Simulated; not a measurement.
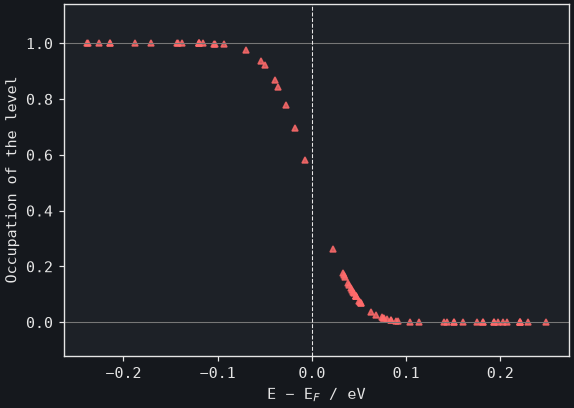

Occupations of the one-electron levels of the k mesh against their energy, from a run on DyAgB4F16, space group I4/mmm (No. 139), 22 atoms in the cell, with the program.

Q: Name the smearing function and its width.

A: Gaussian smearing with a width of 0.05 eV. The occupations stay between 0 and 1 and die off fast, as an error function; the slope at the Fermi level is 1/(√π × width).

Run time: the run behind this (22 atoms in its input) took 2 min of wall time on 8 threads of Intel Xeon Platinum 8259CL (Skylake/Cascade Lake), with a peak memory of 2 GiB. The host was shared, and the program was a development build.
